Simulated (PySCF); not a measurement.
# C2H4S (thiirane): levels of theory compared

Wanted: a comparison of 5 runs (HF/def2-SVP, BLYP/3-21G, B3LYP/6-31G*, PBE0/cc-pVDZ, TPSS/6-311G**) of C2H4S (thiirane). The job is set up through a Python script.

The calculation is run with PySCF 2.14.0.

**1. The structure to begin with**

The species is C2H4S (7 atoms), meant as a singlet with charge 0. SMILES: `C1CS1`. The coordinates come from a PBE0-D4/def2-TZVP relaxation.

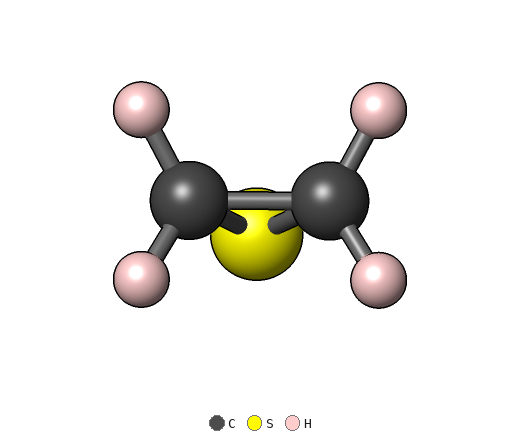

The structure, seen from a chosen angle (carbon dark grey, sulfur yellow, hydrogen pink).

**2. Energy and gradient at HF/def2-SVP (run 1)**

File run.py:

```python
from pyscf import gto

molecule = gto.M(
    atom='''
C     -0.515770     0.123480    -0.520180
C      0.600760    -0.036080     0.435470
S     -0.898110    -0.923600     0.895080
H     -0.448740    -0.388430    -1.473330
H     -1.032050     1.076250    -0.547280
H      0.855300     0.806520     1.068140
H      1.438610    -0.658150     0.142080
''',
    spin=0,
    verbose=4,
    basis='def2-svp',
    max_memory=1860,
)

hf = molecule.RHF()
hf.conv_tol = 1e-10
hf.kernel()
if not hf.converged:
    hf = hf.newton().run(hf.mo_coeff, hf.mo_occ)

energy = hf.e_tot
print('E = %.10f Eh' % energy)
grad = hf.nuc_grad_method().kernel()
dip = hf.dip_moment()
pop, q = hf.mulliken_pop()
```

Command:

```
$ OMP_NUM_THREADS=1 python run.py
```

Output:

```text
PySCF version 2.14.0

[... 61 lines left out ...]
converged SCF energy = -475.379448917525
[... 14 lines left out ...]
Dipole moment(X, Y, Z, Debye):  1.20259,  1.23671, -1.19853
[... 74 lines left out ...]
charge of    6H =      0.09392
```

It took 2.6 s on 1 thread of Arm Neoverse V1, shared host; peak memory 0.14 GiB.

**3. Energy and forces at BLYP/3-21G (run 2)**

File run.py:

```python
import pyscf.grad
from pyscf import gto, dft

mol = gto.M(
    atom=[
    ('C', (-0.515770, 0.123480, -0.520180)),
    ('C', (0.600760, -0.036080, 0.435470)),
    ('S', (-0.898110, -0.923600, 0.895080)),
    ('H', (-0.448740, -0.388430, -1.473330)),
    ('H', (-1.032050, 1.076250, -0.547280)),
    ('H', (0.855300, 0.806520, 1.068140)),
    ('H', (1.438610, -0.658150, 0.142080)),
],
    max_memory=1860,
    basis='3-21g',
    spin=0,
    charge=0,
    verbose=3,
)

mf = dft.RKS(mol)
mf.xc = 'blyp'
mf.grids.level = 5
mf.conv_tol = 1e-10
mf.kernel()
if not mf.converged:
    mf = mf.newton().run(mf.mo_coeff, mf.mo_occ)

etot = mf.e_tot
print('E(%s) = %.9f' % ('BLYP', etot))
grad = mf.Gradients().kernel()
dip = mf.dip_moment()
pop, q = mf.mulliken_pop()
```

Command:

```
$ OMP_NUM_THREADS=1 python run.py
```

Output:

```text
converged SCF energy = -474.306026623199
E(BLYP) = -474.306026623
--------------- RKS gradients ---------------
         x                y                z
0 C     0.0004523813    -0.0253204370     0.0403270424
1 C    -0.0435706677    -0.0190246270     0.0026477309
2 S     0.0487665957     0.0501542488    -0.0486036742
3 H    -0.0008545216     0.0013521627     0.0048611260
4 H     0.0015800038    -0.0047615999     0.0009934493
5 H    -0.0019701021    -0.0042578950    -0.0020459702
6 H    -0.0044054342     0.0018593430     0.0018213735
----------------------------------------------
Dipole moment(X, Y, Z, Debye):  1.12425,  1.15615, -1.12045
 ** Mulliken pop  **
pop of  0 C 1s            1.98616
pop of  0 C 2s            0.37201
pop of  0 C 3s            1.14926
pop of  0 C 2px           0.56335
pop of  0 C 2py           0.56680
pop of  0 C 2pz           0.55405
pop of  0 C 3px           0.40825
pop of  0 C 3py           0.54581
pop of  0 C 3pz           0.44972
pop of  1 C 1s            1.98616
pop of  1 C 2s            0.37201
pop of  1 C 3s            1.14926
pop of  1 C 2px           0.54884
pop of  1 C 2py           0.56893
pop of  1 C 2pz           0.56643
pop of  1 C 3px           0.41270
pop of  1 C 3py           0.54516
pop of  1 C 3pz           0.44594
pop of  2 S 1s            1.99861
pop of  2 S 2s            1.95880
pop of  2 S 3s            1.08679
pop of  2 S 4s            0.85154
pop of  2 S 2px           1.95471
pop of  2 S 2py           1.96031
pop of  2 S 2pz           1.95634
pop of  2 S 3px           0.75408
pop of  2 S 3py           0.91197
pop of  2 S 3pz           0.79973
pop of  2 S 4px           0.37921
pop of  2 S 4py           0.65855
pop of  2 S 4pz           0.46111
pop of  3 H 1s            0.47314
pop of  3 H 2s            0.29622
pop of  4 H 1s            0.47314
pop of  4 H 2s            0.29622
pop of  5 H 1s            0.47314
pop of  5 H 2s            0.29622
pop of  6 H 1s            0.47314
pop of  6 H 2s            0.29622
 ** Mulliken atomic charges  **
charge of    0C =     -0.59543
charge of    1C =     -0.59542
charge of    2S =      0.26828
charge of    3H =      0.23064
charge of    4H =      0.23064
charge of    5H =      0.23064
charge of    6H =      0.23064
```

Wall time 6.9 s (1 thread of Arm Neoverse V1, shared host); peak memory 0.43 GiB.

Run 3 isn't shown in full; the table further down has it.

**4. Energy and forces at PBE0/cc-pVDZ (run 4)**

File calc.py:

```python
import pyscf.grad
from pyscf import gto, dft

mol = gto.Mole()
mol.atom = '''
C       -0.515770       0.123480      -0.520180
C        0.600760      -0.036080       0.435470
S       -0.898110      -0.923600       0.895080
H       -0.448740      -0.388430      -1.473330
H       -1.032050       1.076250      -0.547280
H        0.855300       0.806520       1.068140
H        1.438610      -0.658150       0.142080
'''
mol.verbose = 4
mol.max_memory = 1860
mol.charge = 0
mol.basis = 'cc-pvdz'
mol.build()

mf = dft.RKS(mol)
mf.xc = 'pbe0'
mf.conv_tol = 1e-10
mf.grids.level = 5
mf.kernel()
if not mf.converged:
    mf = mf.newton().run(mf.mo_coeff, mf.mo_occ)

e_final = mf.e_tot
print('E(%s) = %.9f' % ('PBE0', e_final))
grad = mf.Gradients().kernel()
dip = mf.dip_moment()
pop, q = mf.mulliken_pop()
```

Command:

```
$ OMP_NUM_THREADS=1 python calc.py
```

Output:

```text
PySCF version 2.14.0

[... 72 lines left out ...]
converged SCF energy = -476.554380436428
[... 15 lines left out ...]
Dipole moment(X, Y, Z, Debye):  1.07764,  1.10822, -1.07400
[... 74 lines left out ...]
charge of    6H =      0.08193
```

Run time: 14 s. Hardware: 1 thread of Arm Neoverse V1, shared host; peak memory 0.66 GiB.

**5. Energy and forces at TPSS/6-311G(d,p) (run 5)**

File input.py:

```python
from pyscf import gto, dft

mol = gto.Mole()
mol.atom = [
    ('C', (-0.515770, 0.123480, -0.520180)),
    ('C', (0.600760, -0.036080, 0.435470)),
    ('S', (-0.898110, -0.923600, 0.895080)),
    ('H', (-0.448740, -0.388430, -1.473330)),
    ('H', (-1.032050, 1.076250, -0.547280)),
    ('H', (0.855300, 0.806520, 1.068140)),
    ('H', (1.438610, -0.658150, 0.142080)),
]
mol.max_memory = 1860
mol.basis = '6-311g**'
mol.charge = 0
mol.verbose = 3
mol.build()

calc0 = dft.RKS(mol)
calc0.xc = 'tpss'
calc0.conv_tol = 1e-10
calc0.grids.level = 5
calc0.kernel()
if not calc0.converged:
    calc0 = calc0.newton().run(calc0.mo_coeff, calc0.mo_occ)

etot = calc0.e_tot
print('E(%s) = %.9f' % ('TPSS', etot))
grad = calc0.nuc_grad_method().kernel()
calc0.analyze()
```

Command:

```
$ OMP_NUM_THREADS=1 python input.py
```

Output:

```text
converged SCF energy = -476.85543332557
[... 17 lines left out ...]
MO #6   energy= -5.70475554441179  occ= 2
[... 9 lines left out ...]
MO #16  energy= -0.200097281865877 occ= 2
[... 9 lines left out ...]
MO #26  energy= 0.242147653260327  occ= 0
[... 9 lines left out ...]
MO #36  energy= 0.577203405384115  occ= 0
[... 9 lines left out ...]
MO #46  energy= 1.16632403376777   occ= 0
[... 9 lines left out ...]
MO #56  energy= 1.69236396825544   occ= 0
[... 9 lines left out ...]
MO #66  energy= 2.32244909207278   occ= 0
[... 9 lines left out ...]
MO #76  energy= 3.2715611209932    occ= 0
[... 9 lines left out ...]
MO #86  energy= 188.832760063634   occ= 0
[... 8 lines left out ...]
Dipole moment(X, Y, Z, Debye):  1.19141,  1.22522, -1.18739
```

Wall time 39 s (1 thread of Arm Neoverse V1, shared host); peak memory 0.87 GiB.

**6. All runs side by side**

```csv
run,level,integration grid,Cartesian functions,energy (Eh),dipole moment (D),HOMO energy (eV),LUMO energy (eV),wall time
1,HF/def2-SVP,–,no,-475.379449,2.10,-9.37,4.72,2.6 s
2,BLYP/3-21G,5,no,-474.306027,1.96,-4.98,0.00,6.9 s
3,B3LYP/6-31G* (Cartesian functions),5,yes,-476.782673,2.06,-6.13,0.39,12 s
4,PBE0/cc-pVDZ,5,no,-476.554380,1.88,-6.42,0.63,14 s
5,TPSS/6-311G**,5,no,-476.855433,2.08,-5.44,-0.54,39 s
```

**7. Results**

| quantity | value |
| --- | --- |
| run 5: total energy | -476.85543 Eh |
| run 5: dipole moment | 2.08 D |
| run 5: HOMO energy | -5.44 eV |
| run 5: LUMO energy | -0.54 eV |
| run 5: HOMO–LUMO gap | 4.91 eV |
| run 5: largest force on an atom | 0.998 eV/Å |

What this shows: The dipole moment (its size) runs from 1.88 D (PBE0/cc-pVDZ) to 2.10 D (HF/def2-SVP). The two ends differ in method and basis. The HOMO–LUMO gap runs from 4.91 eV (TPSS/6-311G**) to 14.08 eV (HF/def2-SVP). Totals of different functionals can't be ranked against each other. All runs together took 75 s, the longest 39 s.
